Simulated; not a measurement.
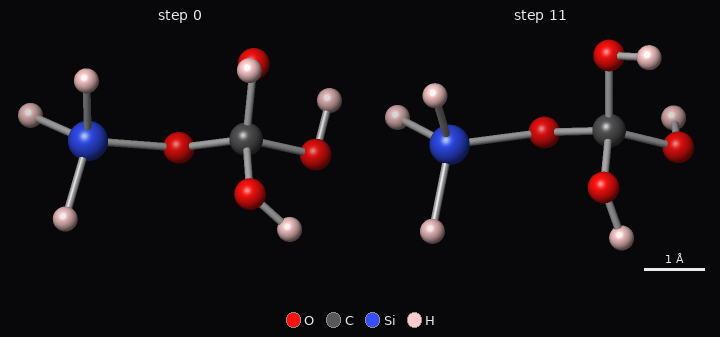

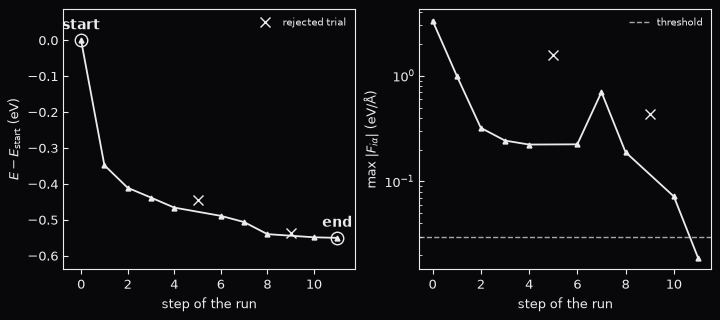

First and last geometry of a relaxation of CH6O4Si (coarse preliminary run), with the history of the run. A ball-and-stick model, seen face on.

The start comes from a force field.

Computed with RKS PBE-D4/def2-SVP. Set-up: force threshold 0.03 eV/Å; at most 200 steps.

> Read the history and describe the run.

It converged. The energy falls by 0.550 eV in 9 accepted moves (11 points after the start). Largest force component: 3.3 eV/Å at the start, 0.019 eV/Å at the end. The line search rejected the trial steps at points 5, 9 of the run, counted from 0. The largest move after the best rigid fit is that of an H atom, 0.70 Å. By element the largest moves are H 0.70 Å, O 0.29 Å, C 0.20 Å, Si 0.08 Å. Near-neighbour distances that change, for instance: H–Si 1.458 → 1.504 Å, C–O 1.355 → 1.399 Å, H–O 0.935 → 0.977 Å, O–Si 1.669 → 1.705 Å. Bond angles that change, for instance: O–C–O 106.1° → 113.8°, C–O–H 98.7° → 106.0°, O–C–O 112.3° → 106.9°. Among other motions, groups turn about C–O by about 55°, C–O by about 55°, C–O by about 25°. Cost: 14 s on 4 threads of Arm Neoverse V2 (shared host).
